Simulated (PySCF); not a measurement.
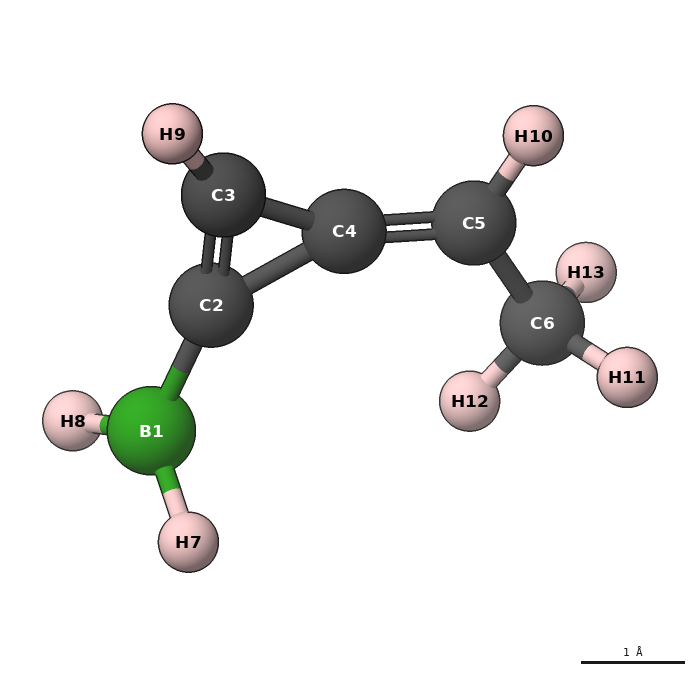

Orthographic view with a scale bar. The computed structure is the end point of a PBE0-D3(BJ)/def2-SVP optimisation. No frequency run is at hand to confirm it as a minimum.

Give an XYZ file in the frame of the picture: x to the right, y up, z towards the viewer, origin at the mean of the atomic positions.

```xyz
13
C5H7B
B   -1.98  -1.21  -0.20
C   -1.39   0.02   0.46
C   -1.27   1.10   1.23
C   -0.09   0.74   0.55
C    1.18   0.82   0.16
C    1.85  -0.16  -0.76
H   -1.61  -2.30   0.18
H   -2.75  -1.11  -1.12
H   -1.77   1.69   1.99
H    1.76   1.68   0.52
H    2.68  -0.69  -0.26
H    1.14  -0.92  -1.11
H    2.27   0.34  -1.64
```

The PBE0-D3(BJ)/def2-SVP geometry optimisation behind this (13 atoms in its input) took 65 s on one thread of Arm Neoverse V1, with a peak memory of 0.51 GiB. The host was shared, so the time is rough.
